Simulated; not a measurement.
A series of calculations on CH4AlClF2

### Relaxation

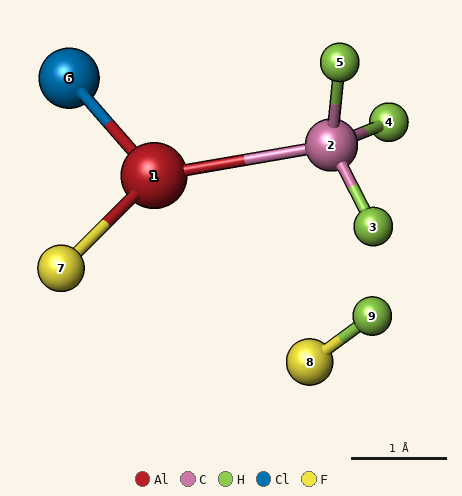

Starting structure of CH4AlClF2. Style: ball-and-stick. Shown from a free direction.

The run was meant to prepare an end point of a later path (reaction) calculation, from a guessed geometry; whether the relaxed structure still is that end point isn't judged here.

The calculation used an electronic-structure code, RKS B3LYP-D4/def2-SVP.

The input:
```yaml
crystal:
  periodic: [false, false, false]
  atoms:
    - { symbol: Al, position_ang: [0.041736, 0.222228, 0.143657] }
    - { symbol: C, position_ang: [0.018918, 0.149555, 2.103532] }
    - { symbol: H, position_ang: [-0.942093, -0.22697, 2.494674] }
    - { symbol: H, position_ang: [0.850133, -0.473928, 2.475201] }
    - { symbol: H, position_ang: [0.167038, 1.150618, 2.541118] }
    - { symbol: Cl, position_ang: [1.83981, 0.16813, -0.932093] }
    - { symbol: F, position_ang: [-1.35499, 0.493824, -0.717391] }
    - { symbol: F, position_ang: [-0.327264, -2.519265, 0.935457] }
    - { symbol: H, position_ang: [-0.255988, -2.123891, 1.771045] }
basis:
  gaussian: { orbitals: def2-SVP }
hamiltonian:
  xc: b3lyp
  dispersion: d4
relax:
  f_tol: 0.03
  max_steps: 50
output:
  orbitals: {}
```

Launched with:
```bash
dft run input.yaml --threads 2 --pin off --max-ram 3072MiB --backend cpu --events-out ev --progress --plain --runs-dir out
```

Question: What does the optimiser find from here?

Answer: The atom that moves furthest after the best rigid fit is F8 (0.62 Å). Largest moves by element: F 0.62 Å, H 0.48 Å, Al 0.35 Å, Cl 0.22 Å, C 0.14 Å. Some distances before and after: Al1–F8 2.877 → 2.054 Å, Al1–Cl6 2.096 → 2.114 Å, Al1–C2 1.961 → 1.949 Å, F8–H9 0.927 → 0.937 Å. New bonds form, among them: Al1–F8 (2.88 → 2.05 Å). Among the angles between lasting bonds that change: Al1–C2–H4 110.4° → 113.3°, Al1–C2–H5 111.2° → 109.1°, C2–Al1–F7 120.9° → 118.9°. The energy falls by 35.8 kJ/mol in 8 accepted moves (10 points after the start). Largest force component: 0.35 eV/Å at the start, 0.018 eV/Å at the end. The line search rejected the trial steps at points 4, 9 of the run, counted from 0.

The structure at the end:

```xyz
9

Al    0.0247   -0.0898    0.2942
C     0.0509    0.2273    2.2167
H    -0.8831   -0.0732    2.7237
H     0.8991   -0.2600    2.7274
H     0.1625    1.3100    2.4031
Cl    1.8109   -0.0254   -0.8352
F    -1.3882    0.1965   -0.5522
F    -0.2330   -2.1199    0.4697
H    -0.4063   -2.3252    1.3679
```

After the run, drawn alike:

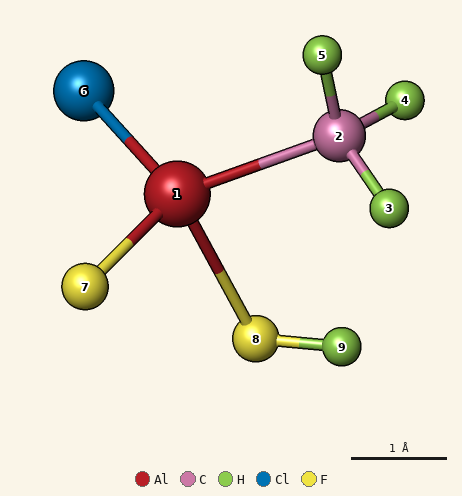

### Relaxation

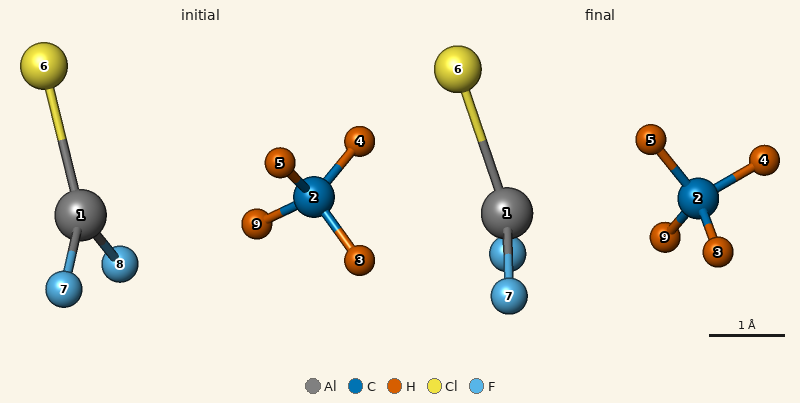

The structure of CH$_{4}$AlClF$_{2}$ before (left) and after (right) a relaxation, at one scale.

A ball-and-stick model, seen face on.

The run was meant to prepare an end point of a later path (reaction) calculation, from a guessed geometry; whether the relaxed structure still is that end point isn't judged here.

Computed with RKS B3LYP-D4/def2-SVP.

Input file:
```yaml
crystal:
  periodic: [false, false, false]
  atoms:
    - { symbol: Al, position_ang: [-0.051618, -0.522632, -0.526592] }
    - { symbol: C, position_ang: [-0.022282, -0.222646, 2.618284] }
    - { symbol: H, position_ang: [-0.959339, -0.188474, 3.189863] }
    - { symbol: H, position_ang: [0.822175, -0.463839, 3.277705] }
    - { symbol: H, position_ang: [0.154761, 0.760854, 2.153865] }
    - { symbol: Cl, position_ang: [1.842857, 0.208008, -0.945126] }
    - { symbol: F, position_ang: [-1.395846, 0.385473, -0.82958] }
    - { symbol: F, position_ang: [-0.246142, -2.092318, 0.020389] }
    - { symbol: H, position_ang: [-0.107267, -1.024127, 1.856392] }
basis:
  gaussian: { orbitals: def2-SVP }
hamiltonian:
  xc: b3lyp
  dispersion: d4
relax:
  f_tol: 0.03
  max_steps: 50
```

Launched with:
```bash
dft run input.yaml --threads 2 --pin off --max-ram 3072MiB --backend cpu --events-out ev --progress --plain --runs-dir out
```

### What changed between the two?

The energy falls by 13.1 kJ/mol in 14 accepted moves (16 points after the start). The largest force component goes from 0.44 to 0.016 eV/Å. The line search rejected the trial steps at points 1, 10 of the run, counted from 0. The forces were under the threshold at step 13 (counted from 0), but the run went on from there. H3 moves most after the best rigid fit: 0.73 Å. By element the largest moves are H 0.73 Å, F 0.62 Å, Al 0.36 Å, Cl 0.34 Å, C 0.21 Å. Near-neighbour distances that change, for instance: Al1–H5 2.979 → 2.259 Å, Al1–C2 3.159 → 2.591 Å, Al1–H9 2.436 → 2.265 Å, Al1–Cl6 2.073 → 2.090 Å. Bond angles that change, for instance: H4–C2–H5 109.0° → 105.6°, H5–C2–H9 111.6° → 114.2°, H4–C2–H9 108.2° → 106.0°. Cost: 46 s on 2 threads of Intel(R) Xeon(R) Platinum 8259CL CPU @ 2.50GHz (Skylake/Cascade Lake) (shared host), peak memory 0.23 GiB.

### Path

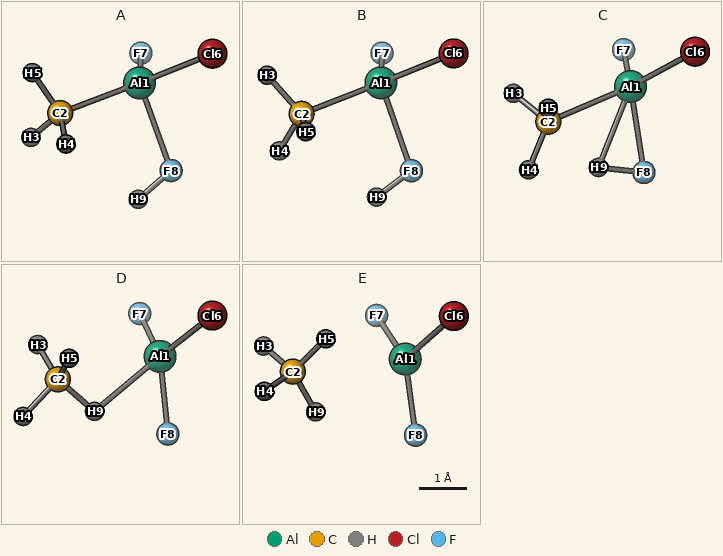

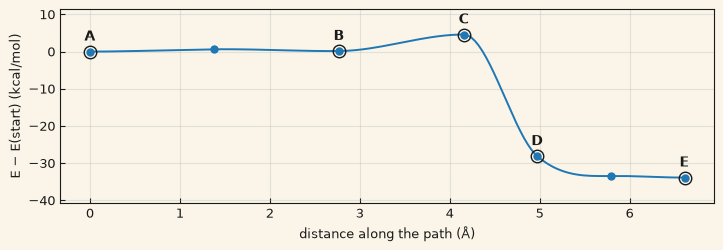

A nudged-elastic-band calculation for CH₄AlClF₂. Images are numbered from 0 (start) to 6 (end). Frames A to E are images 0, 2, 3, 4, 6. The picture is a ball-and-stick view, seen at a tilt.

Level of theory: RKS B3LYP-D4/def2-SVP. Run with 5 movable images; climbing image; force threshold 0.05 eV/Å; iteration limit 60; starting path through a guess of the saddle point.

### Describe the mechanism and the energy profile.

The energy climbs by 4.6 kcal/mol to image 3 and then falls by 38.5 kcal/mol, so the end point sits at −33.9 kcal/mol. The path has more than one stage, and so few images may leave a stage unresolved. Breaking: Al1–C2 (1.95 → 2.05 at the top → 2.59 Å), F8–H9 (0.94 → 1.08 at the top → 2.31 Å). Forming: C2–H9 (2.73 → 1.58 at the top → 1.10 Å). The band converged in 22 iterations. The largest component of the band force went from 7.1 to 0.027 eV/Å. The climbing image converged on the top of the path. Its vibrational analysis gives one imaginary mode (735i cm⁻¹), as a transition state must have.

The run took 4.9 min on 2 threads of Intel(R) Xeon(R) Platinum 8259CL CPU @ 2.50GHz (Skylake/Cascade Lake), with other jobs on the host, peak memory 0.24 GiB.
